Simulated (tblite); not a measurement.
## Single-point calculation, with input and output: C2H5F3Si

C2H5F3Si, multiplicity 3, computed with GFN2-xTB, U-SCC, ddCOSMO solvent (tblite 0.8.0).

The geometry is that of the parent species in another charge or spin state. The geometry comes from this level: PBE0-D4/def2-TZVP.

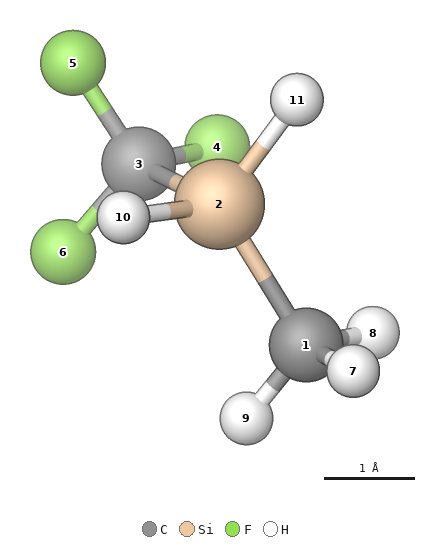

Figure 1. The structure (ball-and-stick view, seen at a tilt; atoms are numbered from 1 in the order of the input).

Input (calc.py)
```python
# GFN2-xTB single point with ASE
import json
import numpy as np
from ase.io import read
from tblite.ase import TBLite
from ase.units import kJ, mol as mol_
from ase.units import Debye

mol = read("start.sdf")
start = mol.get_positions()

mol.calc = TBLite(
    method="GFN2-xTB",
    charge=0,
    multiplicity=3,
    spin_polarization=1.0,
    solvation=("ddX", 7.58, "cosmo"),
    verbosity=0,
)
print(f"Energy: {mol.get_potential_energy() / (kJ / mol_):.6f} kJ/mol")
print(f"Dipole: {np.linalg.norm(mol.get_dipole_moment()) / Debye:.4f} D")
print("Charges:", np.round(mol.get_charges(), 4))
json.dump(dict(energy=mol.get_potential_energy(), forces=mol.get_forces().tolist(), dipole=mol.get_dipole_moment().tolist(), charges=mol.get_charges().tolist(),
               symbols=mol.get_chemical_symbols(), start=start.tolist(), final=mol.positions.tolist()), open("results.json", "w"))
```

File start.sdf
```

     RDKit          3D

 11 10  0  0  0  0  0  0  0  0999 V2000
   -0.3495   -1.1598    1.0510 C   0  0  0  0  0  0  0  0  0  0  0  0
    0.6667   -0.3591   -0.2845 Si  0  0  0  0  0  4  0  0  0  0  0  0
   -0.1630    1.3246   -0.7498 C   0  0  0  0  0  0  0  0  0  0  0  0
   -1.4250    1.1558   -1.1948 F   0  0  0  0  0  0  0  0  0  0  0  0
    0.5026    1.9847   -1.7137 F   0  0  0  0  0  0  0  0  0  0  0  0
   -0.2386    2.1561    0.3095 F   0  0  0  0  0  0  0  0  0  0  0  0
    0.0875   -2.1166    1.3453 H   0  0  0  0  0  0  0  0  0  0  0  0
   -1.3680   -1.3419    0.7021 H   0  0  0  0  0  0  0  0  0  0  0  0
   -0.3967   -0.5194    1.9342 H   0  0  0  0  0  0  0  0  0  0  0  0
    2.0431   -0.0270    0.1574 H   0  0  0  0  0  0  0  0  0  0  0  0
    0.7062   -1.1543   -1.5359 H   0  0  0  0  0  0  0  0  0  0  0  0
  2  1  1  0
  3  2  1  0
  4  3  1  0
  5  3  1  0
  6  3  1  0
  7  1  1  0
  8  1  1  0
  9  1  1  0
 10  2  1  0
 11  2  1  0
M  END
$$$$
```

Run on 1 thread of Intel Xeon @ 2.90GHz (Ice Lake), 64 GiB of memory available, shared host.

Run as:
```bash
python calc.py
```

Output
```
Energy: -59172.871557 kJ/mol
Dipole: 4.0851 D
Charges: [-0.1442  0.2671  0.344  -0.2676 -0.2747 -0.2677  0.0627  0.0501  0.0498
  0.0905  0.0901]
```

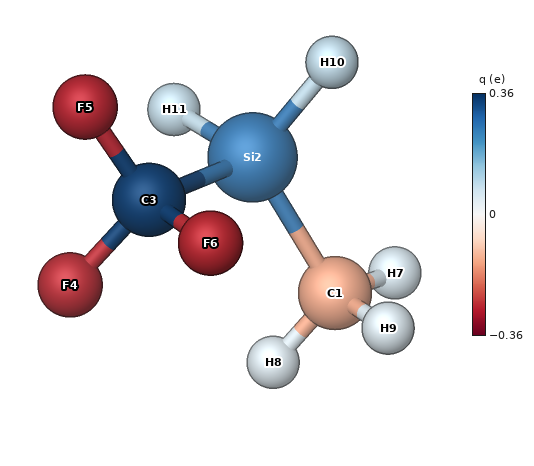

Figure 2. Mulliken charges, as the colour of each atom (ball-and-stick view, seen at a tilt; atoms are numbered from 1 in the order of the input). By element: C −0.14 to +0.34, Si +0.27, F −0.27 and H +0.05 to +0.09 e.

Results in brief

| quantity | value |
| --- | --- |
| outcome | converged |
| total energy | −22.537756 hartree |
| largest force | 3.881 eV/Å |
| dipole moment | 4.09 D |
| wall time | 0.94 s |
| peak memory | 0.11 GiB |
